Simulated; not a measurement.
## Molecular dynamics, with input and output: CH₅NSi₂ (part 2 of 3)

CH₅NSi₂; RKS PBE-D4/6-31G. It belongs to a series of runs on one base structure; here: dynamics from the start.

Geometry of the input (Å):
```
N  1.6895  1.0489  -1.7171
C  0.8275  1.0247  -0.8653
Si -0.0878  1.2458  0.7433
Si -0.6593  -1.0768  1.0172
H  1.8849  0.7066  -2.6523
H  -1.3427  1.8736  0.1041
H  -1.5600  -1.6766  -0.0498
H  0.6110  -1.9058  1.0692
H  -1.3630  -1.2405  2.3508
```

**Log, continued**
```
md step    87: t =    43.50 fs  T =   283.8 K  F+E_penalty+E_count = -18347.21190807 eV  E_kin = 0.256771 eV  conserved = -18346.95513664 eV  (25 SCF iters, 3 dispersion substeps)
md step    88: t =    44.00 fs  T =   269.5 K  F+E_penalty+E_count = -18347.19892978 eV  E_kin = 0.243834 eV  conserved = -18346.95509571 eV  (25 SCF iters, 3 dispersion substeps)
md step    89: t =    44.50 fs  T =   254.1 K  F+E_penalty+E_count = -18347.18486154 eV  E_kin = 0.229894 eV  conserved = -18346.95496749 eV  (25 SCF iters, 3 dispersion substeps)
md step    90: t =    45.00 fs  T =   239.7 K  F+E_penalty+E_count = -18347.17167389 eV  E_kin = 0.216887 eV  conserved = -18346.95478673 eV  (25 SCF iters, 3 dispersion substeps)
md step    91: t =    45.50 fs  T =   229.4 K  F+E_penalty+E_count = -18347.16214657 eV  E_kin = 0.207523 eV  conserved = -18346.95462340 eV  (25 SCF iters, 3 dispersion substeps)
md step    92: t =    46.00 fs  T =   225.7 K  F+E_penalty+E_count = -18347.15880062 eV  E_kin = 0.204255 eV  conserved = -18346.95454608 eV  (26 SCF iters, 3 dispersion substeps)
md step    93: t =    46.50 fs  T =   230.2 K  F+E_penalty+E_count = -18347.16283693 eV  E_kin = 0.208245 eV  conserved = -18346.95459190 eV  (26 SCF iters, 3 dispersion substeps)
md step    94: t =    47.00 fs  T =   241.8 K  F+E_penalty+E_count = -18347.17353860 eV  E_kin = 0.218782 eV  conserved = -18346.95475650 eV  (26 SCF iters, 3 dispersion substeps)
md step    95: t =    47.50 fs  T =   257.9 K  F+E_penalty+E_count = -18347.18832807 eV  E_kin = 0.233332 eV  conserved = -18346.95499620 eV  (25 SCF iters, 3 dispersion substeps)
md step    96: t =    48.00 fs  T =   274.3 K  F+E_penalty+E_count = -18347.20344505 eV  E_kin = 0.248203 eV  conserved = -18346.95524175 eV  (25 SCF iters, 3 dispersion substeps)
md step    97: t =    48.50 fs  T =   286.9 K  F+E_penalty+E_count = -18347.21503491 eV  E_kin = 0.259616 eV  conserved = -18346.95541869 eV  (25 SCF iters, 3 dispersion substeps)
md step    98: t =    49.00 fs  T =   292.7 K  F+E_penalty+E_count = -18347.22031563 eV  E_kin = 0.264843 eV  conserved = -18346.95547294 eV  (25 SCF iters, 3 dispersion substeps)
md step    99: t =    49.50 fs  T =   290.7 K  F+E_penalty+E_count = -18347.21841306 eV  E_kin = 0.263018 eV  conserved = -18346.95539555 eV  (26 SCF iters, 3 dispersion substeps)
md step   100: t =    50.00 fs  T =   282.1 K  F+E_penalty+E_count = -18347.21049096 eV  E_kin = 0.255260 eV  conserved = -18346.95523140 eV  (25 SCF iters, 3 dispersion substeps)
md step   101: t =    50.50 fs  T =   269.7 K  F+E_penalty+E_count = -18347.19905714 eV  E_kin = 0.243998 eV  conserved = -18346.95505906 eV  (26 SCF iters, 3 dispersion substeps)
md step   102: t =    51.00 fs  T =   256.2 K  F+E_penalty+E_count = -18347.18676386 eV  E_kin = 0.231817 eV  conserved = -18346.95494656 eV  (26 SCF iters, 3 dispersion substeps)
md step   103: t =    51.50 fs  T =   243.6 K  F+E_penalty+E_count = -18347.17536874 eV  E_kin = 0.220456 eV  conserved = -18346.95491311 eV  (26 SCF iters, 3 dispersion substeps)
md step   104: t =    52.00 fs  T =   232.6 K  F+E_penalty+E_count = -18347.16543158 eV  E_kin = 0.210506 eV  conserved = -18346.95492568 eV  (26 SCF iters, 3 dispersion substeps)
md step   105: t =    52.50 fs  T =   223.1 K  F+E_penalty+E_count = -18347.15679728 eV  E_kin = 0.201866 eV  conserved = -18346.95493159 eV  (25 SCF iters, 3 dispersion substeps)
md step   106: t =    53.00 fs  T =   214.9 K  F+E_penalty+E_count = -18347.14938607 eV  E_kin = 0.194489 eV  conserved = -18346.95489730 eV  (26 SCF iters, 3 dispersion substeps)
md step   107: t =    53.50 fs  T =   208.8 K  F+E_penalty+E_count = -18347.14371407 eV  E_kin = 0.188889 eV  conserved = -18346.95482479 eV  (28 SCF iters, 3 dispersion substeps)
md step   108: t =    54.00 fs  T =   205.7 K  F+E_penalty+E_count = -18347.14088100 eV  E_kin = 0.186137 eV  conserved = -18346.95474395 eV  (26 SCF iters, 3 dispersion substeps)
md step   109: t =    54.50 fs  T =   207.2 K  F+E_penalty+E_count = -18347.14213015 eV  E_kin = 0.187438 eV  conserved = -18346.95469223 eV  (26 SCF iters, 3 dispersion substeps)
md step   110: t =    55.00 fs  T =   213.9 K  F+E_penalty+E_count = -18347.14826649 eV  E_kin = 0.193568 eV  conserved = -18346.95469815 eV  (26 SCF iters, 3 dispersion substeps)
md step   111: t =    55.50 fs  T =   225.9 K  F+E_penalty+E_count = -18347.15918855 eV  E_kin = 0.204413 eV  conserved = -18346.95477527 eV  (26 SCF iters, 3 dispersion substeps)
md step   112: t =    56.00 fs  T =   241.8 K  F+E_penalty+E_count = -18347.17367073 eV  E_kin = 0.218753 eV  conserved = -18346.95491780 eV  (26 SCF iters, 3 dispersion substeps)
md step   113: t =    56.50 fs  T =   259.0 K  F+E_penalty+E_count = -18347.18945340 eV  E_kin = 0.234352 eV  conserved = -18346.95510145 eV  (27 SCF iters, 3 dispersion substeps)
md step   114: t =    57.00 fs  T =   274.5 K  F+E_penalty+E_count = -18347.20363439 eV  E_kin = 0.248349 eV  conserved = -18346.95528582 eV  (27 SCF iters, 3 dispersion substeps)
md step   115: t =    57.50 fs  T =   285.0 K  F+E_penalty+E_count = -18347.21331798 eV  E_kin = 0.257896 eV  conserved = -18346.95542149 eV  (26 SCF iters, 3 dispersion substeps)
md step   116: t =    58.00 fs  T =   288.4 K  F+E_penalty+E_count = -18347.21640146 eV  E_kin = 0.260939 eV  conserved = -18346.95546251 eV  (26 SCF iters, 3 dispersion substeps)
md step   117: t =    58.50 fs  T =   283.9 K  F+E_penalty+E_count = -18347.21227770 eV  E_kin = 0.256890 eV  conserved = -18346.95538804 eV  (26 SCF iters, 3 dispersion substeps)
md step   118: t =    59.00 fs  T =   272.9 K  F+E_penalty+E_count = -18347.20213547 eV  E_kin = 0.246916 eV  conserved = -18346.95521967 eV  (27 SCF iters, 3 dispersion substeps)
md step   119: t =    59.50 fs  T =   258.2 K  F+E_penalty+E_count = -18347.18860565 eV  E_kin = 0.233585 eV  conserved = -18346.95502064 eV  (27 SCF iters, 3 dispersion substeps)
md step   120: t =    60.00 fs  T =   243.1 K  F+E_penalty+E_count = -18347.17479209 eV  E_kin = 0.219927 eV  conserved = -18346.95486485 eV  (26 SCF iters, 3 dispersion substeps)
md step   121: t =    60.50 fs  T =   230.3 K  F+E_penalty+E_count = -18347.16314478 eV  E_kin = 0.208349 eV  conserved = -18346.95479597 eV  (26 SCF iters, 3 dispersion substeps)
md step   122: t =    61.00 fs  T =   221.0 K  F+E_penalty+E_count = -18347.15479700 eV  E_kin = 0.199993 eV  conserved = -18346.95480423 eV  (27 SCF iters, 3 dispersion substeps)
md step   123: t =    61.50 fs  T =   215.3 K  F+E_penalty+E_count = -18347.14969613 eV  E_kin = 0.194853 eV  conserved = -18346.95484344 eV  (26 SCF iters, 3 dispersion substeps)
md step   124: t =    62.00 fs  T =   212.7 K  F+E_penalty+E_count = -18347.14728601 eV  E_kin = 0.192417 eV  conserved = -18346.95486939 eV  (26 SCF iters, 3 dispersion substeps)
md step   125: t =    62.50 fs  T =   212.5 K  F+E_penalty+E_count = -18347.14717659 eV  E_kin = 0.192309 eV  conserved = -18346.95486765 eV  (26 SCF iters, 3 dispersion substeps)
md step   126: t =    63.00 fs  T =   215.0 K  F+E_penalty+E_count = -18347.14938210 eV  E_kin = 0.194528 eV  conserved = -18346.95485360 eV  (27 SCF iters, 3 dispersion substeps)
md step   127: t =    63.50 fs  T =   220.2 K  F+E_penalty+E_count = -18347.15410375 eV  E_kin = 0.199249 eV  conserved = -18346.95485496 eV  (27 SCF iters, 3 dispersion substeps)
md step   128: t =    64.00 fs  T =   228.1 K  F+E_penalty+E_count = -18347.16130863 eV  E_kin = 0.206415 eV  conserved = -18346.95489327 eV  (26 SCF iters, 3 dispersion substeps)
md step   129: t =    64.50 fs  T =   238.1 K  F+E_penalty+E_count = -18347.17038883 eV  E_kin = 0.215415 eV  conserved = -18346.95497412 eV  (26 SCF iters, 3 dispersion substeps)
md step   130: t =    65.00 fs  T =   248.6 K  F+E_penalty+E_count = -18347.18006277 eV  E_kin = 0.224976 eV  conserved = -18346.95508633 eV  (26 SCF iters, 3 dispersion substeps)
md step   131: t =    65.50 fs  T =   257.9 K  F+E_penalty+E_count = -18347.18854324 eV  E_kin = 0.233337 eV  conserved = -18346.95520599 eV  (27 SCF iters, 3 dispersion substeps)
md step   132: t =    66.00 fs  T =   263.7 K  F+E_penalty+E_count = -18347.19391339 eV  E_kin = 0.238611 eV  conserved = -18346.95530266 eV  (26 SCF iters, 3 dispersion substeps)
md step   133: t =    66.50 fs  T =   264.4 K  F+E_penalty+E_count = -18347.19461596 eV  E_kin = 0.239270 eV  conserved = -18346.95534579 eV  (27 SCF iters, 3 dispersion substeps)
md step   134: t =    67.00 fs  T =   259.3 K  F+E_penalty+E_count = -18347.18994327 eV  E_kin = 0.234631 eV  conserved = -18346.95531273 eV  (26 SCF iters, 3 dispersion substeps)
md step   135: t =    67.50 fs  T =   248.9 K  F+E_penalty+E_count = -18347.18038979 eV  E_kin = 0.225189 eV  conserved = -18346.95520037 eV  (26 SCF iters, 3 dispersion substeps)
md step   136: t =    68.00 fs  T =   235.0 K  F+E_penalty+E_count = -18347.16770271 eV  E_kin = 0.212672 eV  conserved = -18346.95503050 eV  (25 SCF iters, 3 dispersion substeps)
md step   137: t =    68.50 fs  T =   220.7 K  F+E_penalty+E_count = -18347.15452464 eV  E_kin = 0.199675 eV  conserved = -18346.95485010 eV  (25 SCF iters, 3 dispersion substeps)
md step   138: t =    69.00 fs  T =   208.8 K  F+E_penalty+E_count = -18347.14366021 eV  E_kin = 0.188945 eV  conserved = -18346.95471486 eV  (26 SCF iters, 3 dispersion substeps)
md step   139: t =    69.50 fs  T =   201.8 K  F+E_penalty+E_count = -18347.13722229 eV  E_kin = 0.182560 eV  conserved = -18346.95466229 eV  (25 SCF iters, 3 dispersion substeps)
md step   140: t =    70.00 fs  T =   200.4 K  F+E_penalty+E_count = -18347.13604439 eV  E_kin = 0.181349 eV  conserved = -18346.95469556 eV  (23 SCF iters, 3 dispersion substeps)
md step   141: t =    70.50 fs  T =   204.3 K  F+E_penalty+E_count = -18347.13962582 eV  E_kin = 0.184841 eV  conserved = -18346.95478507 eV  (26 SCF iters, 3 dispersion substeps)
md step   142: t =    71.00 fs  T =   211.9 K  F+E_penalty+E_count = -18347.14658155 eV  E_kin = 0.191695 eV  conserved = -18346.95488702 eV  (26 SCF iters, 3 dispersion substeps)
md step   143: t =    71.50 fs  T =   221.4 K  F+E_penalty+E_count = -18347.15530361 eV  E_kin = 0.200335 eV  conserved = -18346.95496881 eV  (26 SCF iters, 3 dispersion substeps)
md step   144: t =    72.00 fs  T =   231.5 K  F+E_penalty+E_count = -18347.16448218 eV  E_kin = 0.209465 eV  conserved = -18346.95501751 eV  (25 SCF iters, 3 dispersion substeps)
md step   145: t =    72.50 fs  T =   241.2 K  F+E_penalty+E_count = -18347.17331841 eV  E_kin = 0.218279 eV  conserved = -18346.95503940 eV  (25 SCF iters, 3 dispersion substeps)
md step   146: t =    73.00 fs  T =   250.2 K  F+E_penalty+E_count = -18347.18144697 eV  E_kin = 0.226398 eV  conserved = -18346.95504875 eV  (26 SCF iters, 3 dispersion substeps)
md step   147: t =    73.50 fs  T =   258.2 K  F+E_penalty+E_count = -18347.18871288 eV  E_kin = 0.233652 eV  conserved = -18346.95506040 eV  (25 SCF iters, 3 dispersion substeps)
md step   148: t =    74.00 fs  T =   265.1 K  F+E_penalty+E_count = -18347.19493673 eV  E_kin = 0.239853 eV  conserved = -18346.95508369 eV  (25 SCF iters, 3 dispersion substeps)
md step   149: t =    74.50 fs  T =   270.4 K  F+E_penalty+E_count = -18347.19976101 eV  E_kin = 0.244641 eV  conserved = -18346.95512046 eV  (26 SCF iters, 3 dispersion substeps)
these checks for a lower state are left out or cut short: starts, cluster_reference, orbital_swaps, neighbouring_geometries, increment
742 factors; integrals over basis functions are off by at most 1.9e-4 eV
mean field -18346.99263661 eV, -674.2395433573 hartree, gradient 7.4e-5 eV, S^2 0.000000; 0 other end points of the search recorded, 0 dependent functions left out
the calculation of the forces begins
reference -18346.99267367 eV, -674.2395447191 hartree; 23, 23 occupied and 31, 31 virtual orbitals, 742 factors
742 factors; integrals over basis functions are off by at most 1.9e-4 eV
mean field evaluation 896: about -18346.9926 eV, gradient 4.8e-5 eV
mean field -18346.99263661 eV, -674.2395433573 hartree, gradient 7.4e-5 eV, S^2 0.000000; 1 other end points of the search recorded, 0 dependent functions left out
the calculation of the forces begins
reference -18346.99267367 eV, -674.2395447191 hartree; 23, 23 occupied and 31, 31 virtual orbitals, 742 factors
md step   150: t =    75.00 fs  T =   273.5 K  F+E_penalty+E_count = -18347.20261936 eV  E_kin = 0.247456 eV  conserved = -18346.95516386 eV  (27 SCF iters, 3 dispersion substeps)
```

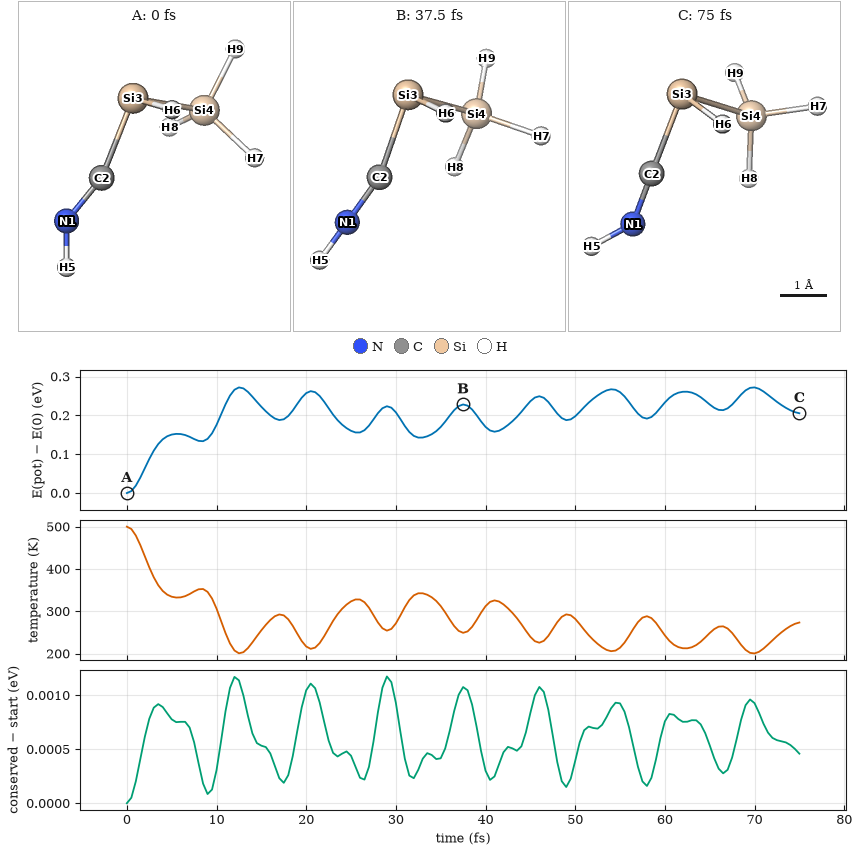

*Frames of the molecular dynamics (ball-and-stick, seen at a tilt) above the curves, on which the letters mark them.*

The trajectory kept here has 151 frames over 75 fs. The temperature starts at 500 K, ranges from 200 to 500 K and averages 252 K over the second half. The potential energy ends 0.205 eV above its first value. The conserved quantity stays within 0.0012 eV. After an unweighted best fit of the last frame on the first, the root-mean-square displacement is 0.82 Å.

```
Total energy: -18347.20265641 eV, -674.2472614425 hartree
Atom 0 at     1.573942     0.732122    -1.646023 Å, force     1.179724     0.400723    -0.380675 eV/Å
Atom 1 at     0.860582     1.060637    -0.730633 Å, force    -0.119376    -0.425019     0.157415 eV/Å
Atom 2 at    -0.181480     1.386110     0.782396 Å, force    -0.628323    -0.122378    -0.493981 eV/Å
Atom 3 at    -0.560950    -1.072422     0.892339 Å, force     0.412533     0.311730     0.243586 eV/Å
Atom 4 at     2.529225     0.909722    -1.997696 Å, force    -0.658700    -0.181318     0.039913 eV/Å
Atom 5 at    -1.322787     1.762893    -0.274729 Å, force     0.202885    -0.035663     0.551772 eV/Å
Atom 6 at    -1.996761    -1.453167     0.897144 Å, force    -0.591368     0.027904     0.084804 eV/Å
Atom 7 at     0.047556    -1.927143    -0.180933 Å, force     0.216495     0.009078    -0.328503 eV/Å
Atom 8 at     0.053450    -1.590756     2.175144 Å, force    -0.013869     0.014943     0.125671 eV/Å
Dipole moment:     0.560894     0.088716    -0.446857 e Å
```

**Trajectory as extended XYZ (Å, eV, eV/Å), 23 of the 151 frames kept, from step=0 to step=150**
```
9
Properties=species:S:1:pos:R:3:forces:R:3 step=0 time_fs=0.0 energy=-18347.40803 temperature=500.0
N     1.6895    1.0489   -1.7171    0.0030   0.0086   0.0083
C     0.8275    1.0247   -0.8653   -0.0070  -0.0005  -0.0009
Si   -0.0878    1.2458    0.7433   -0.0065   0.0006  -0.0026
Si   -0.6593   -1.0768    1.0172   -0.0057  -0.0067   0.0090
H     1.8849    0.7066   -2.6523    0.0042  -0.0066  -0.0103
H    -1.3427    1.8736    0.1041    0.0076  -0.0036   0.0036
H    -1.5600   -1.6766   -0.0498    0.0053   0.0032   0.0063
H     0.6110   -1.9058    1.0692   -0.0068   0.0045  -0.0028
H    -1.3630   -1.2405    2.3508    0.0059   0.0005  -0.0105
9
Properties=species:S:1:pos:R:3:forces:R:3 step=7 time_fs=3.5 energy=-18347.28189 temperature=361.6
N     1.6866    1.0407   -1.7147   -0.9972  -0.2632   0.7537
C     0.8118    1.0055   -0.8451    1.5993   0.0470  -2.0881
Si   -0.0856    1.2519    0.7472   -0.8646   0.2613   0.0784
Si   -0.6595   -1.0715    1.0009    0.1011  -0.3817   0.2891
H     1.9952    0.7067   -2.6459   -0.4658   0.2453   0.9058
H    -1.4248    1.8482    0.1096    0.6474  -0.1954   0.1919
H    -1.6199   -1.7394   -0.0321    0.3454   0.2801   0.4649
H     0.6727   -1.8557    1.0187   -0.3951   0.1134  -0.0590
H    -1.2226   -1.1763    2.4418    0.0296  -0.1069  -0.5366
9
Properties=species:S:1:pos:R:3:forces:R:3 step=14 time_fs=7.0 energy=-18347.26324 temperature=340.7
N     1.6755    1.0308   -1.7051   -1.2465   0.1668   1.8882
C     0.8102    0.9870   -0.8432    1.1533   0.2402  -1.6276
Si   -0.0867    1.2590    0.7514   -0.7956   0.1272   0.1527
Si   -0.6592   -1.0676    0.9858    0.4068  -0.1082   0.6165
H     2.0655    0.7256   -2.5651    0.2196  -0.2974  -0.7506
H    -1.4387    1.8032    0.1342    0.5138  -0.0475   0.0427
H    -1.6443   -1.7730    0.0339    0.1846   0.2080   0.3031
H     0.6931   -1.7951    0.9616   -0.2876  -0.0561  -0.0940
H    -1.0809   -1.1249    2.4753   -0.1484  -0.2328  -0.5311
9
Properties=species:S:1:pos:R:3:forces:R:3 step=20 time_fs=10.0 energy=-18347.23261 temperature=306.5
N     1.6594    1.0228   -1.6872    1.4936  -0.2643  -1.5134
C     0.8169    0.9728   -0.8535   -1.2078   0.3444   0.8943
Si   -0.0902    1.2654    0.7555   -0.1141  -0.2075   0.2419
Si   -0.6576   -1.0645    0.9749    0.7421   0.4628   0.7043
H     2.1323    0.7249   -2.5344   -0.2343   0.1286   0.2789
H    -1.4052    1.7606    0.1588   -0.1429   0.2615  -0.2948
H    -1.6492   -1.7834    0.1178   -0.2828  -0.0985  -0.1460
H     0.6849   -1.7482    0.9040    0.0923  -0.3108  -0.1362
H    -0.9726   -1.1018    2.4574   -0.3461  -0.3163  -0.0289
9
Properties=species:S:1:pos:R:3:forces:R:3 step=27 time_fs=13.5 energy=-18347.14754 temperature=213.0
N     1.6519    1.0116   -1.6771    2.1675  -0.2289  -2.0990
C     0.8140    0.9594   -0.8575   -2.0753   0.4412   1.8969
Si   -0.0946    1.2721    0.7613    0.2670  -0.3634   0.2755
Si   -0.6528   -1.0593    0.9647    0.8286   0.5409   0.4684
H     2.1892    0.7343   -2.4798   -0.0325   0.0559  -0.0599
H    -1.3831    1.7396    0.1550   -0.5582   0.4330  -0.4749
H    -1.6845   -1.8054    0.2009   -0.4016  -0.1518  -0.2940
H     0.6843   -1.7265    0.8217    0.1994  -0.3801  -0.1597
H    -0.8832   -1.1091    2.4362   -0.3949  -0.3467   0.4467
```

Run time: the PBE-D4/6-31G dynamics run behind this (9 atoms in its input) took 5 min of wall time on one thread of Arm Neoverse V2, with a peak memory of 0.1 GiB. The command was `dft run input.yaml --threads 1 --pin off --max-ram 2048MiB --backend cpu --events-out ev --progress --plain --runs-dir out`. The host was shared, so the time is rough. The program was a development build.
